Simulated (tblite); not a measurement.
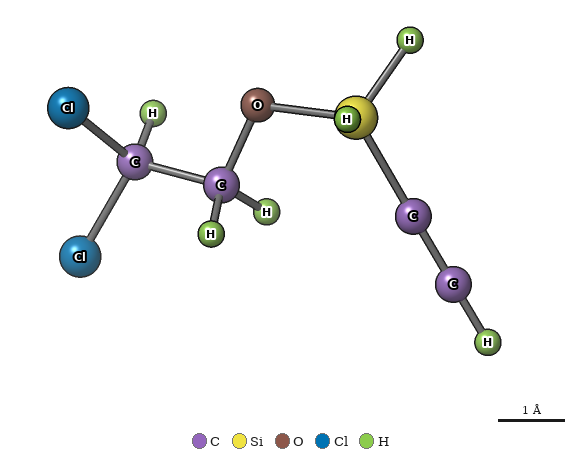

Starting structure of C$_{4}$H$_{6}$Cl$_{2}$OSi. The picture is a ball-and-stick view, seen at a tilt.

Theory: tblite 0.8.0, GFN2-xTB geometry optimisation, gas phase.

```xyz
14

C     2.9548   -1.0618    0.1007
C     2.2120   -0.0721    0.1545
Si    1.1562    1.3891    0.2786
O    -0.4698    1.0354   -0.1403
C    -0.8156   -0.2939    0.0897
C    -2.2846   -0.4346   -0.3350
Cl   -3.1968    0.6875    0.7025
Cl   -2.8816   -2.0718   -0.1010
H     3.5944   -1.9022    0.0584
H     1.3144    1.9595    1.6217
H     1.6166    2.3896   -0.7102
H    -0.6539   -0.6515    1.1160
H    -0.2214   -0.9071   -0.6354
H    -2.3254   -0.0665   -1.3823
```

Question: Where does the relaxation end?

Answer: The atom that moves furthest after the best rigid fit is H9 (0.71 Å). Largest moves by element: H 0.71 Å, C 0.54 Å, Cl 0.52 Å, O 0.50 Å, Si 0.16 Å. Among the contacts that change: Si3–O4 1.716 → 1.632 Å, C2–Si3 1.807 → 1.856 Å, C1–C2 1.239 → 1.203 Å, Si3–H11 1.480 → 1.453 Å. Among the angles between lasting bonds that change: Si3–O4–C5 113.1° → 129.6°, H10–Si3–H11 108.4° → 117.2°, O4–Si3–H11 105.7° → 98.5°. Among other motions, groups turn about Si3–O4 by about 35°. Over 104 geometry steps the energy falls by 10.9 kcal/mol.

Final geometry:

```xyz
14

C     3.4334   -0.8395    0.0022
C     2.5661   -0.0149    0.1213
Si    1.2028    1.2338    0.2866
O    -0.2057    0.6420   -0.2884
C    -0.9465   -0.4441    0.1405
C    -2.3762   -0.2768   -0.3571
Cl   -3.1565    1.0773    0.4790
Cl   -3.2955   -1.7647   -0.0792
H     4.1966   -1.5576   -0.0986
H     1.0965    1.5522    1.7142
H     1.3592    2.3487   -0.6324
H    -0.9456   -0.5282    1.2337
H    -0.5321   -1.3717   -0.2775
H    -2.3974   -0.0569   -1.4263
```

After the run, drawn alike:

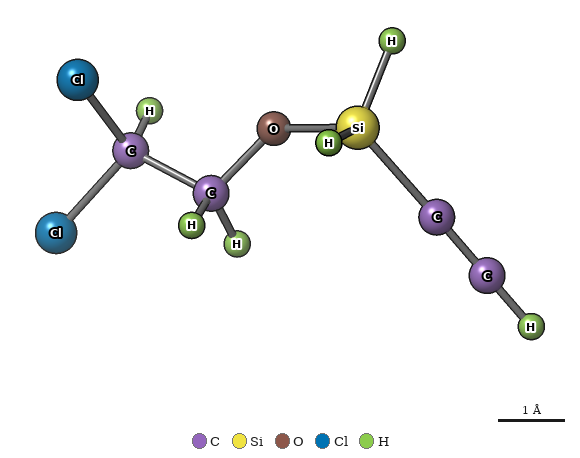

Timing: the GFN2-xTB geometry optimisation behind this (14 atoms in its input) took 1.6 s (wall time) on one thread of Arm Neoverse N1, with a peak memory of 0.18 GiB. The host was shared, so the time is rough.
